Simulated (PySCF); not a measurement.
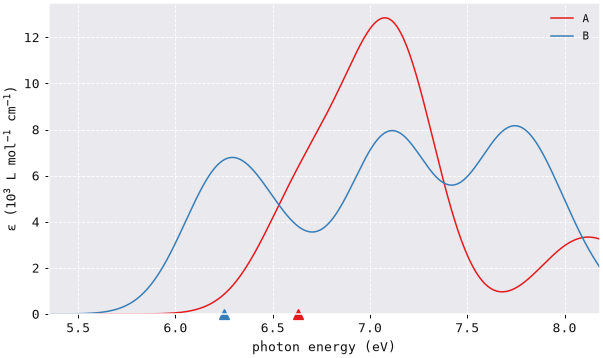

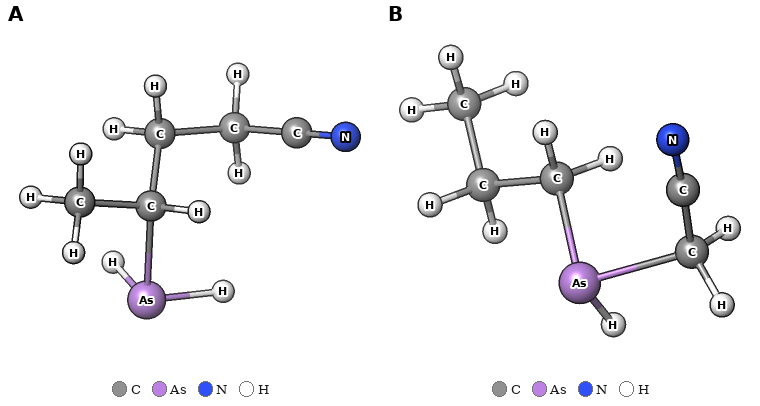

Related molecules: A is C₅H₁₀AsN, SMILES C[C@@H]([AsH2])CCC#N; B is C₅H₁₀AsN, SMILES CCC[AsH]CC#N. Vertical TDDFT absorption, ωB97X-D/def2-SVPD with PySCF 2.14.0, at a GFN2-xTB geometry (no frequency check); Gaussians of 1/e half-width 0.30 eV, triangles mark S1, and the range ends where the computed states of one molecule run out.

> How does the lowest singlet move?

A: 6.63 eV (f = 0.076, mainly HOMO → LUMO (77 %)); B: 6.25 eV (f = 0.110, mainly HOMO → LUMO (93 %)). From A to B it shifts 0.38 eV to the red.

> And the brightest state of each within the range drawn?

A: S3 at 7.13 eV, f = 0.20; B: S3 at 7.10 eV, f = 0.14.

Caveats, for all or some of the runs: core orbitals are frozen in the response; one conformer of a flexible molecule; the tight-binding geometry is rougher than a DFT one and adds to the error.

Of two timed runs behind this (TDDFT wB97X-D/def2-SVPD; inputs of 17 atoms), the shorter took 80 s of wall time and the longer 82 s, on one thread of Arm Neoverse V1. The hosts were shared with other jobs, which can slow a run.
